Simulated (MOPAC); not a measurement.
# C8H8O2 (methyl benzoate) at PM6-D3

Aim: the vertical ionisation energy of C8H8O2 (methyl benzoate) at PM6-D3, from 2 runs. 

The calculation is run with MOPAC 23.2.5.

4 further runs of the same task are left out: 4 set aside as unsound or not needed.

### Step 1. Starting point

The species is C8H8O2 (18 atoms), meant as a singlet with charge 0. SMILES: `COC(=O)c1ccccc1`. The shape was relaxed beforehand at PM6-D3. This is one conformer, not always the lowest.

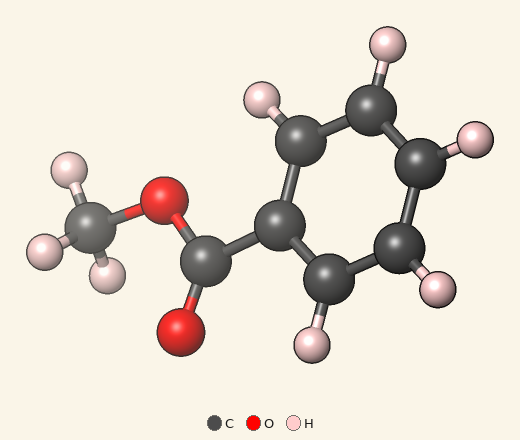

The structure, seen from a chosen angle (carbon dark grey, oxygen red, hydrogen pink).

### Step 2. Vibrational wavenumbers at PM6-D3

The input, input.mop:

```
PM6-D3 FORCE THERMO(298,398,100) AUX(PRECISION=6) T=10M THREADS=1
frequencies of C8H8O2
COC(=O)c1ccccc1
C      2.594055 +1    -2.052057 +1    -1.009515 +1
O      1.672414 +1    -1.191558 +1    -0.287419 +1
C      0.579682 +1    -0.736955 +1    -1.001373 +1
O      0.418440 +1    -1.049155 +1    -2.160131 +1
C     -0.276146 +1     0.125418 +1    -0.153827 +1
C     -1.435965 +1     0.668656 +1    -0.730757 +1
C     -2.269853 +1     1.486503 +1     0.033924 +1
C     -1.948305 +1     1.761317 +1     1.368096 +1
C     -0.792639 +1     1.219671 +1     1.941576 +1
C      0.046875 +1     0.400383 +1     1.183027 +1
H      2.068955 +1    -2.953547 +1    -1.342516 +1
H      3.355536 +1    -2.272548 +1    -0.254731 +1
H      3.006717 +1    -1.509801 +1    -1.866842 +1
H     -1.674111 +1     0.444989 +1    -1.774575 +1
H     -3.170250 +1     1.909967 +1    -0.409037 +1
H     -2.601336 +1     2.400273 +1     1.962954 +1
H     -0.546209 +1     1.436108 +1     2.980031 +1
H      0.952091 +1    -0.027961 +1     1.621046 +1
```

The run is started by

```sh
mopac input.mop
```

input.out:

```text
MOPAC v23.2.5
PM6-D3 CALCULATION RESULTS
[...]
           Empirical Formula: C8 H8 O2  =    18 atoms
      MOLECULAR POINT GROUP   :   Cs
[...]
 DIPOLE           X         Y         Z       TOTAL
 POINT-CHG.     1.487    -1.772     0.001     2.314
 HYBRID        -0.079     0.066     0.000     0.103
 SUM            1.408    -1.707     0.001     2.213
          GRADIENT NORM =   0.01524
[...]
          ZERO POINT ENERGY      82.747 KCAL/MOL
[...]
 FREQUENCY            32.58         C  1 -- H 12         +15.4% (851.7%)      0.0%
[...]
 FREQUENCY            67.33         C  1 -- H 11         +32.3% (799.9%)      4.7%
[...]
 FREQUENCY          2744.11         C  8 -- H 16         +74.8% ( 87.4%)    100.0%
[...]
 FREQUENCY          2753.91         C  7 -- H 15         +49.6% ( 71.1%)    100.0%
[...]
 FREQUENCY          2754.21         C  1 -- H 12         +41.0% ( 61.6%)     97.1%
[...]
 FREQUENCY          2763.26         C  9 -- H 17         +36.3% ( 60.8%)    100.0%
[...]
   TEMP. (K)   PARTITION FUNCTION   H.O.F.    ENTHALPY  HEAT CAPACITY ENTROPY
                                   KCAL/MOL   CAL/MOLE    CAL/K/MOL  CAL/K/MOL
 298.00  VIB.     0.7968D+03                  4136.4237    27.9466    27.1563
         ROT.     0.6178D+06                   888.2803     2.9808    29.4780
         INT.     0.4923D+09                  5024.7040    30.9274    56.6344
         TRA.     0.1536D+28                  1480.4672     4.9680    40.6356
         TOT.                      -64.778    6505.1712    35.8954    97.2700
 298.00  VIB.     0.7968D+03                  4136.4237    27.9466    27.1563
         ROT.     0.6178D+06                   888.2803     2.9808    29.4780
[...]
           FORCE CONSTANT IN CARTESIAN COORDINATES (Millidynes/A)
    ATOM   CHEMICAL       X               Y               Z
   NUMBER   SYMBOL  FORCE CONSTANT  FORCE CONSTANT  FORCE CONSTANT
      1       C        6.186346        6.689873        6.112991
      2       O        7.024250        6.163795        0.790437
      3       C       10.996439       12.243735        2.486960
      4       O        4.629222       10.047432        0.376438
      5       C       10.359337       10.721749        2.209394
      6       C       10.260795        9.458333        2.245476
      7       C       10.026304        9.690473        2.202167
      8       C        9.495574       10.182600        2.269286
      9       C       10.073413        9.647889        2.201140
     10       C       10.147882        9.601866        2.247722
[...]
 * JOB ENDED NORMALLY *
[...]
```

It took 0.56 s on 1 thread of Arm Neoverse V1, shared host.

### Step 3. The doublet cation: the energy at PM6-D3

The input, c8h8o2.mop:

```
PM6-D3 CHARGE=1 1SCF UHF DISP THREADS=1 AUX(PRECISION=6)
job C8H8O2

C 2.594055 1 -2.052057 1 -1.009515 1
O 1.672414 1 -1.191558 1 -0.287419 1
C 0.579682 1 -0.736955 1 -1.001373 1
O 0.418440 1 -1.049155 1 -2.160131 1
C -0.276146 1 0.125418 1 -0.153827 1
C -1.435965 1 0.668656 1 -0.730757 1
C -2.269853 1 1.486503 1 0.033924 1
C -1.948305 1 1.761317 1 1.368096 1
C -0.792639 1 1.219671 1 1.941576 1
C 0.046875 1 0.400383 1 1.183027 1
H 2.068955 1 -2.953547 1 -1.342516 1
H 3.355536 1 -2.272548 1 -0.254731 1
H 3.006717 1 -1.509801 1 -1.866842 1
H -1.674111 1 0.444989 1 -1.774575 1
H -3.170250 1 1.909967 1 -0.409037 1
H -2.601336 1 2.400273 1 1.962954 1
H -0.546209 1 1.436108 1 2.980031 1
H 0.952091 1 -0.027961 1 1.621046 1
```

The run is started by

```sh
mopac c8h8o2.mop
```

c8h8o2.out (excerpt; [...] marks lines left out):

```text
MOPAC v23.2.5
PM6-D3 CALCULATION RESULTS
[...]
           Empirical Formula: C8 H8 O2  =    18 atoms
      MOLECULAR POINT GROUP   :   Cs
[...]
     SCF FIELD WAS ACHIEVED
[...]
                              SUM =        155.83400 KCAL/MOL = FINAL HEAT OF FORMATION
          TOTAL ENERGY            =      -1661.43401 EV
          ELECTRONIC ENERGY       =      -7771.87190 EV
          CORE-CORE REPULSION     =       6110.43789 EV
          COSMO AREA              =        171.57 SQUARE ANGSTROMS
          COSMO VOLUME            =        165.90 CUBIC ANGSTROMS
          IONIZATION POTENTIAL    =         14.861624 EV
          ALPHA SOMO LUMO (EV)    =        -14.862 -6.588
          BETA  SOMO LUMO (EV)    =        -14.885 -9.045
          NO. OF ALPHA ELECTRONS  =         26
          NO. OF BETA  ELECTRONS  =         25
          MOLECULAR WEIGHT        =        136.1500         POINT GROUP:  Cs
[...]
                             CARTESIAN COORDINATES
   1    C        2.594055000    -2.052057000    -1.009515000
[...]
              NET ATOMIC CHARGES AND DIPOLE CONTRIBUTIONS
  ATOM NO.   TYPE          CHARGE      No. of ELECS.   s-Pop       p-Pop
    1          C          -0.165226        4.1652     1.11136     3.05386
    2          O          -0.424568        6.4246     1.84943     4.57514
    3          C           0.605426        3.3946     1.07240     2.32218
    4          O          -0.425087        6.4251     1.85702     4.56807
    5          C          -0.243077        4.2431     1.11485     3.12822
    6          C           0.105876        3.8941     1.14387     2.75025
    7          C           0.024797        3.9752     1.13988     2.83532
    8          C          -0.180221        4.1802     1.12058     3.05964
    9          C           0.011914        3.9881     1.13985     2.84824
   10          C           0.125073        3.8749     1.14283     2.73210
   11          H           0.163535        0.8365     0.83647
   12          H           0.175107        0.8249     0.82489
[...]
 DIPOLE           X         Y         Z       TOTAL
 POINT-CHG.    -3.742     4.124     4.689     7.280
 HYBRID        -0.174     0.139     0.071     0.234
 SUM           -3.917     4.263     4.760     7.495
[...]
                    (S**2)  =    0.815130
[...]
 * JOB ENDED NORMALLY *
[...]
```

Wall time 0.04 s (1 thread of Arm Neoverse V1, shared host).

### Step 4. What came out

At PM6-D3:

| quantity | value |
| --- | --- |
| run 2, PM6-D3: heat of formation | -64.8 kcal/mol |
| run 2, PM6-D3: lowest harmonic wavenumber | 33 cm⁻¹ |
| run 2, PM6-D3: highest harmonic wavenumber | 2763 cm⁻¹ |
| run 2, PM6-D3: zero-point energy | 346.2 kJ/mol |
| doublet cation: total energy | -61.05657 Eh |
| doublet cation: HOMO energy (over α and β) | -14.86 eV |
| doublet cation: LUMO energy (over α and β) | -9.04 eV |
| doublet cation: dispersion energy | -16.91 kJ/mol |
| doublet cation: heat of formation | 155.8 kcal/mol |
| doublet cation: ⟨S²⟩ | 0.815 |
| vertical ionisation energy (to the doublet cation) | 9.567 eV |

What this shows: Removing an electron at fixed nuclei costs 9.57 eV (221 kcal/mol). All 48 modes (run 2, PM6-D3) are real, so the shape is a minimum at this level.
